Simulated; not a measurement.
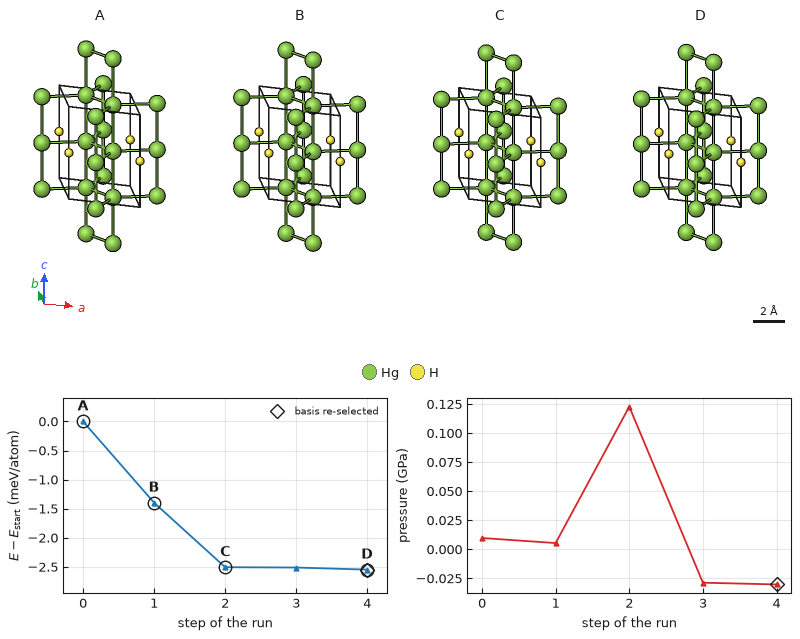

Frames of a relaxation of a crystal of Hg4H (a generated structure, set up in P6/mmm), marked on the history of the run. A ball-and-stick model of the cell of the calculation, seen from a free direction.

The calculation used DFT PBE, scalar-relativistic, plane waves, PAW. (plane-wave cutoff 420 eV; k-point mesh 12 × 12 × 6; occupations gaussian; smearing width 0.1 eV; no spin polarisation; cell and atoms relaxed; force threshold 0.01 eV/Å; at most 80 steps)

### Describe the path.

No atom moves by more than 0.005 Å relative to the cell. The volume changes by +0.3 %, with a = b 5.034 → 5.108 Å (+1.5 %), c 6.283 → 6.122 Å (−2.6 %). Near-neighbour distances that change, for instance: Hg–Hg 3.142 → 3.061 Å, Hg–Hg 2.907 → 2.949 Å. The space group stays P6/mmm (No. 191). Over 3 accepted moves (4 points after the start) the energy falls by 2.5 meV per atom. All forces vanish by symmetry, so only the cell relaxes. The pressure goes from 0.01 to −0.03 GPa. The SCF was repeated once at an unchanged geometry on a basis and grid sized afresh for the cell, which shifted the energy by less than 0.05 meV per atom at most. From step 0 to 1: volume −0.1 %, energy −1.4 meV per atom. From step 1 to 2: volume −0.4 %, energy −1.1 meV per atom. From step 2 to 4: volume +0.8 %, energy 0.0 meV per atom.

The PBE cell relaxation behind this (5 atoms in its input) took 1.7 min on one thread of Intel Xeon Platinum 8488C (Sapphire Rapids), with a peak memory of 0.69 GiB. The command was `dft run input.yaml --threads 1 --pin off --max-ram 2560MiB --backend cpu --events-out ev --progress --plain --runs-dir out`. The host was shared, and the program was a development build.
